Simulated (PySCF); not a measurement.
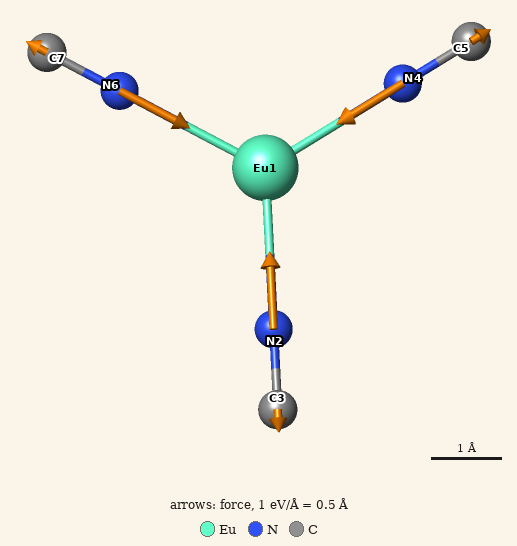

Starting geometry of EuC3N3 with the computed forces as orange arrows. Style: ball-and-stick. Shown at a tilt.

Method: PySCF, RKS PBE0, Eu lcecp-1-SVP with ECP52, N def2-SVP, C def2-SVP; non-relativistic Hamiltonian with scalar-relativistic core potentials; density fitting.

Input
```
mol = gto.M(atom='''
Eu     0.00000    -0.00000     0.00000
N      2.36685    -0.00005    -0.00000
C      3.54685    -0.00007    -0.00000
N     -1.18339     2.04978    -0.00000
C     -1.77336     3.07169    -0.00000
N     -1.18347    -2.04973     0.00000
C     -1.77348    -3.07163     0.00000''',
    basis={'Eu': 'lcecp-1-SVP', 'N': 'def2-SVP', 'C': 'def2-SVP'},
    ecp={'Eu': 'lcecp-1-SVP'},
    charge=0, spin=0)
mf = dft.RKS(mol, xc='PBE0')
mf.grids.atom_grid = (50, 194)  # f atoms: at least (60, 302), unpruned
mf = mf.density_fit()  # Eu AutoAux, N def2-universal-JKFIT, C def2-universal-JKFIT
mf.conv_tol = 1e-08; mf.max_cycle = 55
mf.kernel(dm0)
# quasi-Newton relaxation in Cartesian coordinates to a largest gradient under 0.00045 Eh/bohr, steps kept in the point group
```

Command:
```bash
OMP_NUM_THREADS=2 python run.py
```

**What follows when this structure is relaxed?**

It isn't relaxed: the largest force vector, on N atoms, is 2.30 eV/Å. The final displacements follow the starting forces only in part (cosine between the two patterns 0.50). Over 4 geometry steps the energy falls by 33.7 kJ/mol. The largest force component goes from 2.3 to 0.0015 eV/Å. The largest moves after the best rigid fit, 0.13 Å, are those of N2, N4 and N6. Largest moves by element: N 0.13 Å, C 0.12 Å. Eu stays in place. Among the contacts that change: Eu1–N2 2.367 → 2.236 Å, N2–C3 1.180 → 1.187 Å. Cost: 22 s on 2 threads of Intel(R) Xeon(R) Platinum 8559C (Emerald Rapids), with other jobs on the host, peak memory 0.95 GiB.
